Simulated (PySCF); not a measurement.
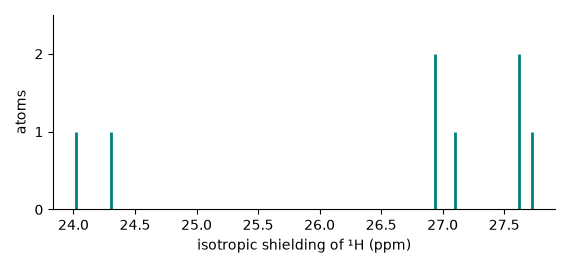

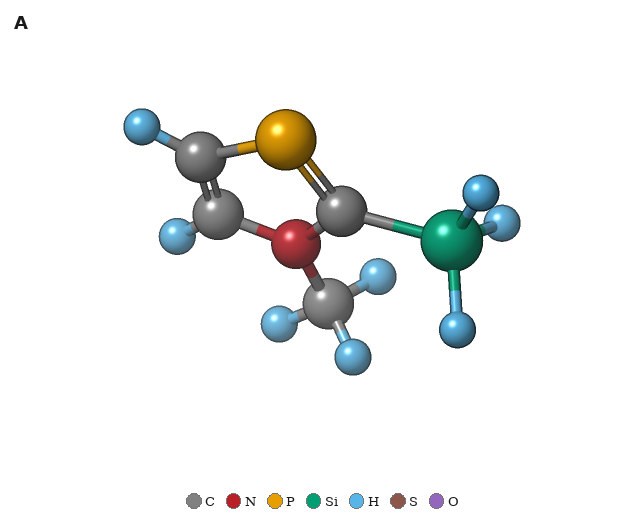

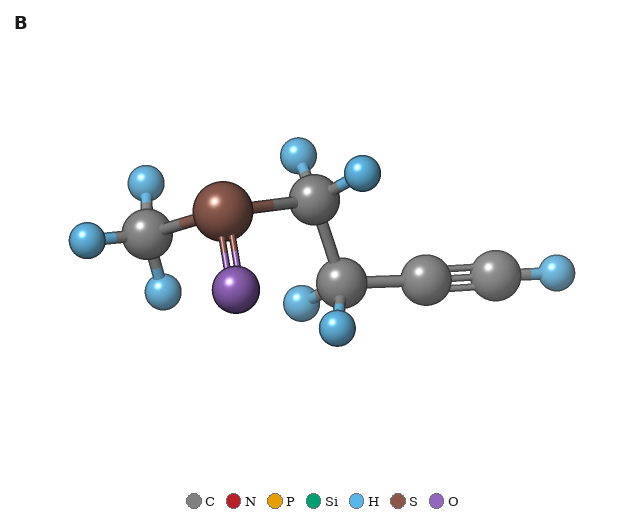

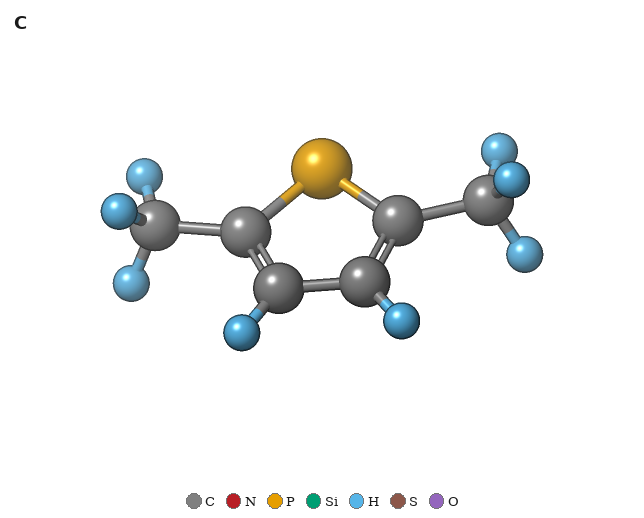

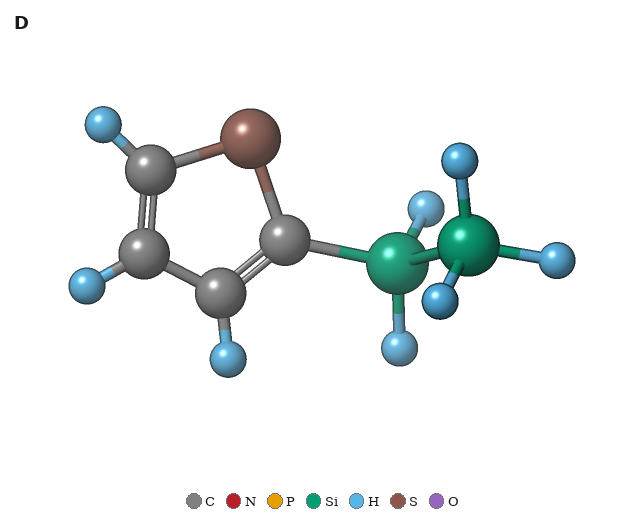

The sticks are computed shieldings of one of the molecules, for one fixed geometry (GFN2-xTB) with near-equal lines merged to their mean. Low shielding means a high chemical shift. Method: GIAO PBE0/pcSseg-1 NMR shielding, non-relativistic, gas phase (PySCF 2.14.0).

Match the spectrum to a structure.

A, `Cn1ccpc1[SiH3]`. Its 8 H atoms give lines at 24.02, 24.30, 26.94 (2 atoms), 27.10, 27.62 (2 atoms), 27.73 ppm.

The geometry is semi-empirical. Around P, Si such bond lengths and angles can be off by a tenth of an ångström or more and by several degrees, and values that hang on the shape move with them.

Time and hardware: 4 timed runs behind this (PBE0/pcSseg-1 NMR shielding; inputs of 15 atoms) took 16 to 37 s of wall time each, on one thread of Arm Neoverse N1 or Arm Neoverse V2 (where recorded). Some hosts were shared, so the times are rough.
